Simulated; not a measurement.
**Molecular dynamics of Si2H6O2 (part 1 of 5)**

Si2H6O2, computed with UKS PBE/cc-pVDZ.

It belongs to a series of runs on one base structure; here: dynamics from the highest image of the converged band. Figures and captions count atoms from 1; the log counts them from 0 in places.

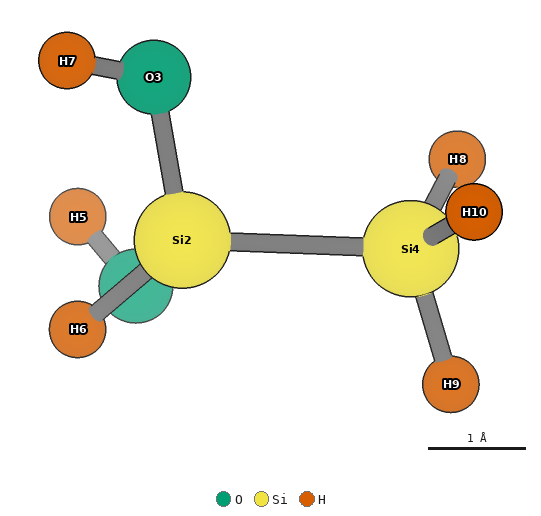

*The input geometry (ball-and-stick view, seen at a tilt; atoms are numbered from 1 in the order of the input).*

Bond lengths as drawn: H–O 0.98 to 0.99 Å, H–Si 1.51 to 1.63 Å, O–Si 1.72 Å and Si–Si 2.38 Å.

Input file:
```yaml
crystal:
  periodic: [false, false, false]
  atoms:
    - { symbol: O, position_ang: [-1.46852, 0.468149, -1.148063] }
    - { symbol: Si, position_ang: [0.331414, 0.745185, -0.317476] }
    - { symbol: O, position_ang: [1.410924, -0.205351, -1.266676] }
    - { symbol: Si, position_ang: [0.07246, -0.581725, 1.641546] }
    - { symbol: H, position_ang: [-1.273764, 0.167386, -2.066355] }
    - { symbol: H, position_ang: [-0.806715, 1.627964, -1.081782] }
    - { symbol: H, position_ang: [1.808726, 0.328193, -1.982603] }
    - { symbol: H, position_ang: [-0.299219, -1.999521, 1.268806] }
    - { symbol: H, position_ang: [-1.031906, 0.002107, 2.490938] }
    - { symbol: H, position_ang: [1.3398, -0.603586, 2.464567] }
magnetization:
  spin_polarized: true
basis:
  gaussian: { orbitals: cc-pVDZ }
hamiltonian:
  xc: pbe
md:
  timestep: 0.5
  n_steps: 200
  ensemble: nve
  temperature: 100.0
  initial_velocities: maxwell_boltzmann
  seed: 3690
```

Machine: 2 threads of Intel Xeon (Granite Rapids), 16 GiB of memory available, shared host.

Launched with:
```bash
dft run input.yaml --threads 2 --pin off --max-ram 3072MiB --backend cpu --events-out ev --progress --plain --runs-dir out
```

The program's output:
```
Engine: dft, x86_64-unknown-linux-gnu
Functional definition: PBE
  parameter kappa = 0.804
  parameter beta = 0.06672455060314922
  exchange = pbe_x(kappa = kappa, mu = beta*pi^2/3)
  correlation = pbe_c(beta = beta)
1094 factors; their error is unknown
mean field evaluation 1: about -19923.7937 eV, gradient 5.1e1 eV
mean field evaluation 2: about -19850.7192 eV, gradient 1.3e2 eV
mean field evaluation 4: about -19930.4605 eV, gradient 2.5e1 eV
mean field evaluation 8: about -19933.4438 eV, gradient 9.4e-2 eV
mean field evaluation 16: about -19933.4054 eV, gradient 1.4e-5 eV
mean field -19933.40535363 eV, -732.5391353984 hartree, gradient 1.4e-5 eV, S^2 0.000000; 0 other end points of the search recorded, 0 dependent functions left out
the calculation of the forces begins
reference -19933.40539227 eV, -732.5391368185 hartree; 25, 25 occupied and 69, 69 virtual orbitals, 1094 factors
md step     0: t =     0.00 fs  T =   100.0 K  F+E_penalty+E_count = -19933.40535363 eV  E_kin = 0.103408 eV  conserved = -19933.30194563 eV  (31 SCF iters)
these checks for a lower state are left out or cut short: starts, cluster_reference, orbital_swaps, neighbouring_geometries, increment
1094 factors; their error is unknown
mean field -19933.40298326 eV, -732.5390482890 hartree, gradient 1.3e-5 eV, S^2 0.000000; 0 other end points of the search recorded, 0 dependent functions left out
the calculation of the forces begins
reference -19933.40302195 eV, -732.5390497110 hartree; 25, 25 occupied and 69, 69 virtual orbitals, 1094 factors
md step     1: t =     0.50 fs  T =    97.8 K  F+E_penalty+E_count = -19933.40298326 eV  E_kin = 0.101096 eV  conserved = -19933.30188684 eV  (34 SCF iters)
[... from here on the SCF iterations and repeated set-up lines of each step are left out, up to the last step ...]
md step     2: t =     1.00 fs  T =    91.6 K  F+E_penalty+E_count = -19933.39646784 eV  E_kin = 0.094710 eV  conserved = -19933.30175801 eV  (33 SCF iters)
md step     3: t =     1.50 fs  T =    83.3 K  F+E_penalty+E_count = -19933.38778643 eV  E_kin = 0.086176 eV  conserved = -19933.30161002 eV  (28 SCF iters)
md step     4: t =     2.00 fs  T =    75.2 K  F+E_penalty+E_count = -19933.37924599 eV  E_kin = 0.077754 eV  conserved = -19933.30149173 eV  (28 SCF iters)
md step     5: t =     2.50 fs  T =    68.9 K  F+E_penalty+E_count = -19933.37270799 eV  E_kin = 0.071272 eV  conserved = -19933.30143581 eV  (27 SCF iters)
md step     6: t =     3.00 fs  T =    65.4 K  F+E_penalty+E_count = -19933.36905936 eV  E_kin = 0.067606 eV  conserved = -19933.30145306 eV  (27 SCF iters)
md step     7: t =     3.50 fs  T =    64.3 K  F+E_penalty+E_count = -19933.36803763 eV  E_kin = 0.066507 eV  conserved = -19933.30153111 eV  (27 SCF iters)
md step     8: t =     4.00 fs  T =    64.6 K  F+E_penalty+E_count = -19933.36843185 eV  E_kin = 0.066794 eV  conserved = -19933.30163759 eV  (27 SCF iters)
md step     9: t =     4.50 fs  T =    64.7 K  F+E_penalty+E_count = -19933.36860282 eV  E_kin = 0.066875 eV  conserved = -19933.30172794 eV  (33 SCF iters)
md step    10: t =     5.00 fs  T =    63.3 K  F+E_penalty+E_count = -19933.36718608 eV  E_kin = 0.065426 eV  conserved = -19933.30175975 eV  (33 SCF iters)
md step    11: t =     5.50 fs  T =    60.0 K  F+E_penalty+E_count = -19933.36374430 eV  E_kin = 0.062032 eV  conserved = -19933.30171252 eV  (33 SCF iters)
md step    12: t =     6.00 fs  T =    55.6 K  F+E_penalty+E_count = -19933.35906021 eV  E_kin = 0.057455 eV  conserved = -19933.30160551 eV  (28 SCF iters)
md step    13: t =     6.50 fs  T =    51.6 K  F+E_penalty+E_count = -19933.35481195 eV  E_kin = 0.053315 eV  conserved = -19933.30149742 eV  (27 SCF iters)
md step    14: t =     7.00 fs  T =    49.5 K  F+E_penalty+E_count = -19933.35266001 eV  E_kin = 0.051202 eV  conserved = -19933.30145778 eV  (27 SCF iters)
md step    15: t =     7.50 fs  T =    50.0 K  F+E_penalty+E_count = -19933.35320140 eV  E_kin = 0.051682 eV  conserved = -19933.30151971 eV  (27 SCF iters)
md step    16: t =     8.00 fs  T =    52.0 K  F+E_penalty+E_count = -19933.35547418 eV  E_kin = 0.053819 eV  conserved = -19933.30165475 eV  (28 SCF iters)
md step    17: t =     8.50 fs  T =    53.8 K  F+E_penalty+E_count = -19933.35738792 eV  E_kin = 0.055597 eV  conserved = -19933.30179055 eV  (28 SCF iters)
md step    18: t =     9.00 fs  T =    53.2 K  F+E_penalty+E_count = -19933.35681887 eV  E_kin = 0.054961 eV  conserved = -19933.30185744 eV  (33 SCF iters)
md step    19: t =     9.50 fs  T =    49.2 K  F+E_penalty+E_count = -19933.35268344 eV  E_kin = 0.050858 eV  conserved = -19933.30182557 eV  (33 SCF iters)
md step    20: t =    10.00 fs  T =    42.3 K  F+E_penalty+E_count = -19933.34542013 eV  E_kin = 0.043708 eV  conserved = -19933.30171202 eV  (31 SCF iters)
md step    21: t =    10.50 fs  T =    34.0 K  F+E_penalty+E_count = -19933.33675101 eV  E_kin = 0.035188 eV  conserved = -19933.30156348 eV  (28 SCF iters)
md step    22: t =    11.00 fs  T =    26.6 K  F+E_penalty+E_count = -19933.32896730 eV  E_kin = 0.027534 eV  conserved = -19933.30143349 eV  (28 SCF iters)
md step    23: t =    11.50 fs  T =    22.0 K  F+E_penalty+E_count = -19933.32409879 eV  E_kin = 0.022737 eV  conserved = -19933.30136203 eV  (28 SCF iters)
md step    24: t =    12.00 fs  T =    21.2 K  F+E_penalty+E_count = -19933.32326890 eV  E_kin = 0.021901 eV  conserved = -19933.30136783 eV  (28 SCF iters)
md step    25: t =    12.50 fs  T =    24.1 K  F+E_penalty+E_count = -19933.32638974 eV  E_kin = 0.024944 eV  conserved = -19933.30144580 eV  (28 SCF iters)
md step    26: t =    13.00 fs  T =    29.7 K  F+E_penalty+E_count = -19933.33224001 eV  E_kin = 0.030670 eV  conserved = -19933.30156993 eV  (28 SCF iters)
md step    27: t =    13.50 fs  T =    36.0 K  F+E_penalty+E_count = -19933.33888241 eV  E_kin = 0.037183 eV  conserved = -19933.30169931 eV  (28 SCF iters)
md step    28: t =    14.00 fs  T =    41.1 K  F+E_penalty+E_count = -19933.34431887 eV  E_kin = 0.042532 eV  conserved = -19933.30178736 eV  (33 SCF iters)
md step    29: t =    14.50 fs  T =    43.9 K  F+E_penalty+E_count = -19933.34721998 eV  E_kin = 0.045422 eV  conserved = -19933.30179778 eV  (33 SCF iters)
md step    30: t =    15.00 fs  T =    44.2 K  F+E_penalty+E_count = -19933.34747759 eV  E_kin = 0.045754 eV  conserved = -19933.30172329 eV  (33 SCF iters)
md step    31: t =    15.50 fs  T =    43.2 K  F+E_penalty+E_count = -19933.34628804 eV  E_kin = 0.044689 eV  conserved = -19933.30159902 eV  (29 SCF iters)
md step    32: t =    16.00 fs  T =    42.6 K  F+E_penalty+E_count = -19933.34558719 eV  E_kin = 0.044095 eV  conserved = -19933.30149238 eV  (28 SCF iters)
md step    33: t =    16.50 fs  T =    44.0 K  F+E_penalty+E_count = -19933.34701140 eV  E_kin = 0.045544 eV  conserved = -19933.30146704 eV  (28 SCF iters)
md step    34: t =    17.00 fs  T =    47.8 K  F+E_penalty+E_count = -19933.35094739 eV  E_kin = 0.049409 eV  conserved = -19933.30153808 eV  (28 SCF iters)
md step    35: t =    17.50 fs  T =    52.8 K  F+E_penalty+E_count = -19933.35630509 eV  E_kin = 0.054644 eV  conserved = -19933.30166146 eV  (28 SCF iters)
md step    36: t =    18.00 fs  T =    57.5 K  F+E_penalty+E_count = -19933.36117936 eV  E_kin = 0.059415 eV  conserved = -19933.30176449 eV  (33 SCF iters)
md step    37: t =    18.50 fs  T =    60.1 K  F+E_penalty+E_count = -19933.36395284 eV  E_kin = 0.062161 eV  conserved = -19933.30179207 eV  (33 SCF iters)
md step    38: t =    19.00 fs  T =    60.4 K  F+E_penalty+E_count = -19933.36414970 eV  E_kin = 0.062416 eV  conserved = -19933.30173388 eV  (33 SCF iters)
md step    39: t =    19.50 fs  T =    59.0 K  F+E_penalty+E_count = -19933.36262203 eV  E_kin = 0.061002 eV  conserved = -19933.30162000 eV  (33 SCF iters)
md step    40: t =    20.00 fs  T =    57.6 K  F+E_penalty+E_count = -19933.36110943 eV  E_kin = 0.059611 eV  conserved = -19933.30149850 eV  (33 SCF iters)
md step    41: t =    20.50 fs  T =    58.1 K  F+E_penalty+E_count = -19933.36149892 eV  E_kin = 0.060086 eV  conserved = -19933.30141300 eV  (33 SCF iters)
md step    42: t =    21.00 fs  T =    61.6 K  F+E_penalty+E_count = -19933.36513553 eV  E_kin = 0.063747 eV  conserved = -19933.30138896 eV  (28 SCF iters)
md step    43: t =    21.50 fs  T =    68.6 K  F+E_penalty+E_count = -19933.37240855 eV  E_kin = 0.070978 eV  conserved = -19933.30143011 eV  (33 SCF iters)
md step    44: t =    22.00 fs  T =    78.5 K  F+E_penalty+E_count = -19933.38268633 eV  E_kin = 0.081166 eV  conserved = -19933.30152005 eV  (33 SCF iters)
md step    45: t =    22.50 fs  T =    89.9 K  F+E_penalty+E_count = -19933.39457482 eV  E_kin = 0.092947 eV  conserved = -19933.30162762 eV  (34 SCF iters)
md step    46: t =    23.00 fs  T =   101.3 K  F+E_penalty+E_count = -19933.40642234 eV  E_kin = 0.104710 eV  conserved = -19933.30171239 eV  (33 SCF iters)
md step    47: t =    23.50 fs  T =   111.4 K  F+E_penalty+E_count = -19933.41696541 eV  E_kin = 0.115231 eV  conserved = -19933.30173464 eV  (33 SCF iters)
md step    48: t =    24.00 fs  T =   120.2 K  F+E_penalty+E_count = -19933.42594633 eV  E_kin = 0.124275 eV  conserved = -19933.30167178 eV  (33 SCF iters)
md step    49: t =    24.50 fs  T =   128.5 K  F+E_penalty+E_count = -19933.43444637 eV  E_kin = 0.132911 eV  conserved = -19933.30153531 eV  (33 SCF iters)
md step    50: t =    25.00 fs  T =   138.6 K  F+E_penalty+E_count = -19933.44467039 eV  E_kin = 0.143291 eV  conserved = -19933.30137948 eV  (33 SCF iters)
md step    51: t =    25.50 fs  T =   152.6 K  F+E_penalty+E_count = -19933.45910042 eV  E_kin = 0.157820 eV  conserved = -19933.30127993 eV  (33 SCF iters)
md step    52: t =    26.00 fs  T =   172.2 K  F+E_penalty+E_count = -19933.47934555 eV  E_kin = 0.178055 eV  conserved = -19933.30129101 eV  (33 SCF iters)
md step    53: t =    26.50 fs  T =   197.2 K  F+E_penalty+E_count = -19933.50532978 eV  E_kin = 0.203920 eV  conserved = -19933.30141010 eV  (33 SCF iters)
md step    54: t =    27.00 fs  T =   226.1 K  F+E_penalty+E_count = -19933.53533659 eV  E_kin = 0.233756 eV  conserved = -19933.30158060 eV  (33 SCF iters)
md step    55: t =    27.50 fs  T =   256.4 K  F+E_penalty+E_count = -19933.56686412 eV  E_kin = 0.265134 eV  conserved = -19933.30173036 eV  (33 SCF iters)
md step    56: t =    28.00 fs  T =   286.2 K  F+E_penalty+E_count = -19933.59772825 eV  E_kin = 0.295918 eV  conserved = -19933.30181054 eV  (33 SCF iters)
md step    57: t =    28.50 fs  T =   314.3 K  F+E_penalty+E_count = -19933.62682227 eV  E_kin = 0.325012 eV  conserved = -19933.30180996 eV  (34 SCF iters)
md step    58: t =    29.00 fs  T =   340.9 K  F+E_penalty+E_count = -19933.65430220 eV  E_kin = 0.352558 eV  conserved = -19933.30174432 eV  (31 SCF iters)
md step    59: t =    29.50 fs  T =   367.2 K  F+E_penalty+E_count = -19933.68132141 eV  E_kin = 0.379677 eV  conserved = -19933.30164410 eV  (31 SCF iters)
md step    60: t =    30.00 fs  T =   394.5 K  F+E_penalty+E_count = -19933.70950938 eV  E_kin = 0.407959 eV  conserved = -19933.30155067 eV  (31 SCF iters)
md step    61: t =    30.50 fs  T =   424.3 K  F+E_penalty+E_count = -19933.74029325 eV  E_kin = 0.438779 eV  conserved = -19933.30151397 eV  (33 SCF iters)
md step    62: t =    31.00 fs  T =   457.0 K  F+E_penalty+E_count = -19933.77413732 eV  E_kin = 0.472560 eV  conserved = -19933.30157775 eV  (32 SCF iters)
md step    63: t =    31.50 fs  T =   491.4 K  F+E_penalty+E_count = -19933.80993733 eV  E_kin = 0.508186 eV  conserved = -19933.30175115 eV  (33 SCF iters)
md step    64: t =    32.00 fs  T =   525.1 K  F+E_penalty+E_count = -19933.84497441 eV  E_kin = 0.542988 eV  conserved = -19933.30198665 eV  (31 SCF iters)
md step    65: t =    32.50 fs  T =   554.6 K  F+E_penalty+E_count = -19933.87570801 eV  E_kin = 0.573517 eV  conserved = -19933.30219079 eV  (31 SCF iters)
md step    66: t =    33.00 fs  T =   577.3 K  F+E_penalty+E_count = -19933.89921586 eV  E_kin = 0.596947 eV  conserved = -19933.30226846 eV  (33 SCF iters)
md step    67: t =    33.50 fs  T =   592.3 K  F+E_penalty+E_count = -19933.91461488 eV  E_kin = 0.612440 eV  conserved = -19933.30217464 eV  (31 SCF iters)
md step    68: t =    34.00 fs  T =   601.3 K  F+E_penalty+E_count = -19933.92369227 eV  E_kin = 0.621748 eV  conserved = -19933.30194415 eV  (29 SCF iters)
md step    69: t =    34.50 fs  T =   607.9 K  F+E_penalty+E_count = -19933.93031902 eV  E_kin = 0.628639 eV  conserved = -19933.30167982 eV  (30 SCF iters)
md step    70: t =    35.00 fs  T =   616.3 K  F+E_penalty+E_count = -19933.93883856 eV  E_kin = 0.637337 eV  conserved = -19933.30150198 eV  (30 SCF iters)
md step    71: t =    35.50 fs  T =   629.3 K  F+E_penalty+E_count = -19933.95220674 eV  E_kin = 0.650722 eV  conserved = -19933.30148435 eV  (29 SCF iters)
md step    72: t =    36.00 fs  T =   647.2 K  F+E_penalty+E_count = -19933.97084101 eV  E_kin = 0.669221 eV  conserved = -19933.30161966 eV  (29 SCF iters)
md step    73: t =    36.50 fs  T =   668.1 K  F+E_penalty+E_count = -19933.99269651 eV  E_kin = 0.690860 eV  conserved = -19933.30183647 eV  (30 SCF iters)
md step    74: t =    37.00 fs  T =   688.8 K  F+E_penalty+E_count = -19934.01433330 eV  E_kin = 0.712287 eV  conserved = -19933.30204665 eV  (30 SCF iters)
md step    75: t =    37.50 fs  T =   706.0 K  F+E_penalty+E_count = -19934.03228191 eV  E_kin = 0.730100 eV  conserved = -19933.30218214 eV  (29 SCF iters)
md step    76: t =    38.00 fs  T =   717.5 K  F+E_penalty+E_count = -19934.04413681 eV  E_kin = 0.741931 eV  conserved = -19933.30220533 eV  (29 SCF iters)
md step    77: t =    38.50 fs  T =   722.5 K  F+E_penalty+E_count = -19934.04918334 eV  E_kin = 0.747076 eV  conserved = -19933.30210729 eV  (28 SCF iters)
md step    78: t =    39.00 fs  T =   722.0 K  F+E_penalty+E_count = -19934.04855316 eV  E_kin = 0.746639 eV  conserved = -19933.30191395 eV  (29 SCF iters)
md step    79: t =    39.50 fs  T =   718.6 K  F+E_penalty+E_count = -19934.04482362 eV  E_kin = 0.743128 eV  conserved = -19933.30169587 eV  (29 SCF iters)
md step    80: t =    40.00 fs  T =   715.0 K  F+E_penalty+E_count = -19934.04095413 eV  E_kin = 0.739399 eV  conserved = -19933.30155554 eV  (29 SCF iters)
md step    81: t =    40.50 fs  T =   712.9 K  F+E_penalty+E_count = -19934.03879153 eV  E_kin = 0.737217 eV  conserved = -19933.30157433 eV  (28 SCF iters)
md step    82: t =    41.00 fs  T =   711.9 K  F+E_penalty+E_count = -19934.03792291 eV  E_kin = 0.736173 eV  conserved = -19933.30174984 eV  (28 SCF iters)
md step    83: t =    41.50 fs  T =   709.6 K  F+E_penalty+E_count = -19934.03576197 eV  E_kin = 0.733781 eV  conserved = -19933.30198123 eV  (29 SCF iters)
md step    84: t =    42.00 fs  T =   703.0 K  F+E_penalty+E_count = -19934.02905314 eV  E_kin = 0.726928 eV  conserved = -19933.30212561 eV  (32 SCF iters)
md step    85: t =    42.50 fs  T =   690.4 K  F+E_penalty+E_count = -19934.01596791 eV  E_kin = 0.713883 eV  conserved = -19933.30208525 eV  (30 SCF iters)
md step    86: t =    43.00 fs  T =   672.7 K  F+E_penalty+E_count = -19933.99751531 eV  E_kin = 0.695649 eV  conserved = -19933.30186600 eV  (30 SCF iters)
md step    87: t =    43.50 fs  T =   653.5 K  F+E_penalty+E_count = -19933.97739141 eV  E_kin = 0.675815 eV  conserved = -19933.30157625 eV  (30 SCF iters)
md step    88: t =    44.00 fs  T =   637.2 K  F+E_penalty+E_count = -19933.96029241 eV  E_kin = 0.658926 eV  conserved = -19933.30136610 eV  (30 SCF iters)
md step    89: t =    44.50 fs  T =   626.9 K  F+E_penalty+E_count = -19933.94961694 eV  E_kin = 0.648278 eV  conserved = -19933.30133930 eV  (29 SCF iters)
md step    90: t =    45.00 fs  T =   623.1 K  F+E_penalty+E_count = -19933.94587629 eV  E_kin = 0.644380 eV  conserved = -19933.30149610 eV  (30 SCF iters)
md step    91: t =    45.50 fs  T =   623.7 K  F+E_penalty+E_count = -19933.94666236 eV  E_kin = 0.644915 eV  conserved = -19933.30174783 eV  (30 SCF iters)
md step    92: t =    46.00 fs  T =   624.7 K  F+E_penalty+E_count = -19933.94797931 eV  E_kin = 0.645998 eV  conserved = -19933.30198123 eV  (30 SCF iters)
md step    93: t =    46.50 fs  T =   622.7 K  F+E_penalty+E_count = -19933.94600314 eV  E_kin = 0.643889 eV  conserved = -19933.30211381 eV  (30 SCF iters)
md step    94: t =    47.00 fs  T =   615.3 K  F+E_penalty+E_count = -19933.93842310 eV  E_kin = 0.636314 eV  conserved = -19933.30210934 eV  (30 SCF iters)
md step    95: t =    47.50 fs  T =   602.6 K  F+E_penalty+E_count = -19933.92507268 eV  E_kin = 0.623102 eV  conserved = -19933.30197041 eV  (30 SCF iters)
md step    96: t =    48.00 fs  T =   586.2 K  F+E_penalty+E_count = -19933.90791147 eV  E_kin = 0.606175 eV  conserved = -19933.30173670 eV  (31 SCF iters)
md step    97: t =    48.50 fs  T =   569.5 K  F+E_penalty+E_count = -19933.89038381 eV  E_kin = 0.588893 eV  conserved = -19933.30149037 eV  (32 SCF iters)
md step    98: t =    49.00 fs  T =   555.8 K  F+E_penalty+E_count = -19933.87612202 eV  E_kin = 0.574780 eV  conserved = -19933.30134176 eV  (33 SCF iters)
md step    99: t =    49.50 fs  T =   547.2 K  F+E_penalty+E_count = -19933.86727077 eV  E_kin = 0.565896 eV  conserved = -19933.30137501 eV  (33 SCF iters)
md step   100: t =    50.00 fs  T =   543.2 K  F+E_penalty+E_count = -19933.86325401 eV  E_kin = 0.561670 eV  conserved = -19933.30158370 eV  (32 SCF iters)
md step   101: t =    50.50 fs  T =   540.6 K  F+E_penalty+E_count = -19933.86090978 eV  E_kin = 0.559053 eV  conserved = -19933.30185663 eV  (33 SCF iters)
md step   102: t =    51.00 fs  T =   535.9 K  F+E_penalty+E_count = -19933.85617622 eV  E_kin = 0.554139 eV  conserved = -19933.30203766 eV  (33 SCF iters)
md step   103: t =    51.50 fs  T =   526.5 K  F+E_penalty+E_count = -19933.84643560 eV  E_kin = 0.544417 eV  conserved = -19933.30201890 eV  (30 SCF iters)
md step   104: t =    52.00 fs  T =   512.8 K  F+E_penalty+E_count = -19933.83212307 eV  E_kin = 0.530317 eV  conserved = -19933.30180583 eV  (30 SCF iters)
md step   105: t =    52.50 fs  T =   498.1 K  F+E_penalty+E_count = -19933.81661432 eV  E_kin = 0.515096 eV  conserved = -19933.30151790 eV  (33 SCF iters)
md step   106: t =    53.00 fs  T =   486.5 K  F+E_penalty+E_count = -19933.80439275 eV  E_kin = 0.503072 eV  conserved = -19933.30132058 eV  (30 SCF iters)
md step   107: t =    53.50 fs  T =   480.8 K  F+E_penalty+E_count = -19933.79853614 eV  E_kin = 0.497213 eV  conserved = -19933.30132357 eV  (30 SCF iters)
md step   108: t =    54.00 fs  T =   481.1 K  F+E_penalty+E_count = -19933.79904123 eV  E_kin = 0.497524 eV  conserved = -19933.30151725 eV  (31 SCF iters)
md step   109: t =    54.50 fs  T =   484.6 K  F+E_penalty+E_count = -19933.80293954 eV  E_kin = 0.501146 eV  conserved = -19933.30179372 eV  (30 SCF iters)
md step   110: t =    55.00 fs  T =   487.3 K  F+E_penalty+E_count = -19933.80591457 eV  E_kin = 0.503890 eV  conserved = -19933.30202492 eV  (29 SCF iters)
```

Cost: the PBE/cc-pVDZ dynamics run behind this (10 atoms in its input) took 4.7 min on 2 threads of Intel Xeon 6975P-C (Granite Rapids). The machine was shared with other jobs. The program was a development build.
